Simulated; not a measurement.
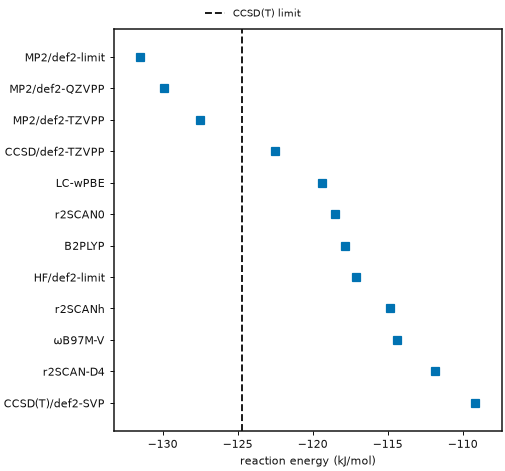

Electronic reaction energy of C₂H₃F₃ (FCC(F)F) + H₂ ([H][H]) → C₂H₄F₂ (CC(F)F) + HF (F) (SMILES in brackets) at several levels (functionals in def2-TZVPP unless a basis is named), isolated molecules at PBE0-D4 triple-zeta geometries, minima by their frequencies, no zero-point or thermal terms. The line is frozen-core CCSD(T) at the basis limit (MP2 extrapolated from triple and quadruple zeta, plus CCSD(T) less MP2 in a smaller set). B2PLYP holds a correlation term that converges slowly with the basis, so part of the distance to the limit is basis error. No dispersion term is added to LC-wPBE, r2SCAN0, B2PLYP and r2SCANh. The distance of MP2/def2-QZVPP, MP2/def2-TZVPP, CCSD/def2-TZVPP and CCSD(T)/def2-SVP to the limit includes basis error.

What do zero-point energy and temperature add?

Zero-point change 16.5 kJ/mol; at 298.15 K and 1 bar the CCSD(T) limit plus thermal terms gives an enthalpy of reaction of −109.8 and a free energy of −116.3 kJ/mol (harmonic PBE0-D4 modes, ideal gas).

Give the values.

```tsv
level	kJ/mol	less CCSD(T) limit
MP2/def2-limit	−131.5	−6.8
MP2/def2-QZVPP	−129.9	−5.3
MP2/def2-TZVPP	−127.5	−2.8
CCSD/def2-TZVPP	−122.5	2.1
LC-wPBE	−119.4	5.3
r2SCAN0	−118.5	6.2
B2PLYP	−117.9	6.8
HF/def2-limit	−117.1	7.6
r2SCANh	−114.8	9.8
ωB97M-V	−114.4	10.3
r2SCAN-D4	−111.9	12.8
CCSD(T)/def2-SVP	−109.2	15.5
CCSD(T) limit	−124.7	0.0
```

Note: one conformer of each flexible molecule.
